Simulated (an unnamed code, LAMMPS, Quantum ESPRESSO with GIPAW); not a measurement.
# Ge10Ba5O25: predicting 73Ge parameters site by site

The model is a germanate glass of 40 atoms, Ge10Ba5O25, relaxed by DFT.

```
Ge Ba O
1.0
     8.45243   -0.17779    0.31078
    -0.17779    8.48311    0.02388
     0.31078    0.02388    9.26916
Ge Ba O
10 5 25
Direct
  0.31641 0.68791 0.33710
  0.77107 0.80874 0.97560
  0.19316 0.95838 0.53296
  0.73112 0.66008 0.61120
  0.05577 0.68059 0.75458
  0.73094 0.07315 0.60176
  0.29808 0.31005 0.05317
  0.40216 0.03130 0.79962
  0.42769 0.62536 0.83125
  0.70300 0.58895 0.26038
  0.53637 0.02045 0.21446
  0.96774 0.33150 0.37862
  0.08268 0.96631 0.12724
  0.40629 0.34097 0.49262
  0.83493 0.31170 0.90714
  0.21847 0.56101 0.76948
  0.53999 0.56520 0.66281
  0.35773 0.82720 0.83058
  0.76904 0.42032 0.17959
  0.50401 0.59166 0.32893
  0.62995 0.68118 0.90615
  0.04827 0.83443 0.62810
  0.66372 0.13461 0.43661
  0.18970 0.53879 0.40986
  0.79403 0.59824 0.43362
  0.12192 0.06272 0.39320
  0.97396 0.75152 0.92723
  0.34571 0.11154 0.97038
  0.58294 0.13264 0.74491
  0.89675 0.18300 0.64585
  0.77216 0.01298 0.99273
  0.88338 0.56295 0.70400
  0.42004 0.45482 0.95041
  0.30286 0.79261 0.17808
  0.27598 0.09190 0.66273
  0.76446 0.77220 0.17259
  0.35713 0.84470 0.46810
  0.71028 0.86249 0.63635
  0.09076 0.29043 0.06332
  0.37793 0.27325 0.21745
```

Atoms are numbered through the whole cell, in this order.

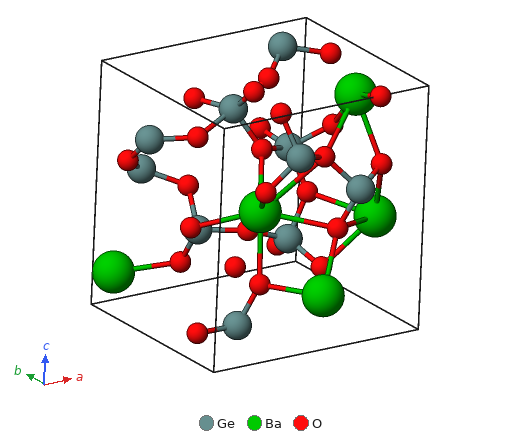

The relaxed model (germanium teal, barium green, oxygen red). Bonds to atoms that aren't drawn are left out.

```
atom  surroundings    further  mean bond (Å)  bridge angle (°)
 Ge1         Ge[4]  next 2 Ge          1.779               133
 Ge2         Ge[4]  next 3 Ge          1.789               136
 Ge3         Ge[4]  next 3 Ge          1.774               125
 Ge4         Ge[4]  next 4 Ge          1.790               133
 Ge5         Ge[4]  next 4 Ge          1.788               127
 Ge6         Ge[4]  next 2 Ge          1.785               143
 Ge7         Ge[4]  next 2 Ge          1.797               143
 Ge8         Ge[4]  next 4 Ge          1.777               134
 Ge9         Ge[5]  next 5 Ge          1.879               139
Ge10         Ge[4]  next 3 Ge          1.774               136
```

Estimate the calculated NMR parameters of the sites listed (PBE; shieldings by GIPAW, field gradients by a separate PAW run).

σ_iso holds no macroscopic shape term. C_Q is for 73Ge.

```
atom  σ_iso (ppm)  span (ppm)  C_Q (MHz)   η_Q
 Ge1         1328         430       62.7  0.34
 Ge2         1329         377       47.8  0.56
 Ge3         1328         246       36.1  0.41
 Ge4         1392         118      14.54  0.69
 Ge5         1352         298      -34.0  0.98
 Ge6         1334         408       49.9  0.93
 Ge7         1358         421      -58.7  0.64
 Ge8         1370         115      -21.8  0.78
 Ge9         1509         271       25.6  0.62
Ge10         1330         366       47.1  0.75
```

Higher coordination shields Ge: the mean shift (read from the shieldings) drops by 163 ppm for each further neighbour, judged on single atoms in some classes. A cell this small, quenched at 20 K/ps, samples local units but gives no reliable shares of them. Spin-orbit coupling is missing, which matters for the heavy atoms and their light neighbours. The response used a single k-point, (¼, ¼, ¼). In tests on three oxide cells of about 25 atoms that left errors of 1 to 3.5 ppm on Si and Al, under 1 ppm on B, Li and H and 5 to 12 ppm on O (r.m.s., against a shifted 2×2×2 mesh); other nuclei were not tested. Spans missed by up to 10 ppm on Si and Al and by tens of ppm on O, so none are given for anions.

Wall times in the study that this comes from, which may hold more runs than are used here (PBE, BaGe2O5, 40 atoms), on shared hosts:

| program | run | k-mesh | cutoff | hardware | wall time |
| --- | --- | --- | --- | --- | --- |
| unnamed code | SCF and fields at the nuclei | 2×2×2 | 420 eV | 4 threads of Arm Neoverse V1 | 49 s |

Each time is that of one step. Some steps read the files of earlier runs, which need not all be listed here.

[Logs are printed without paths, hosts, clocks, repeated set-up lines and the standing remarks that a program may print on its own settings, such as how far it seeks lower states.]

[Hosts, paths, dates, database ids (printed as entryN), source tags and the programs' standing remarks are cut or masked in the printed files.]

[Where a shifted k mesh is named, it is that of the shielding runs; field gradients and relaxations by the unnamed code can have run on the unshifted mesh.]

[This study's Quantum ESPRESSO runs used a patched development version (8.0dev).]
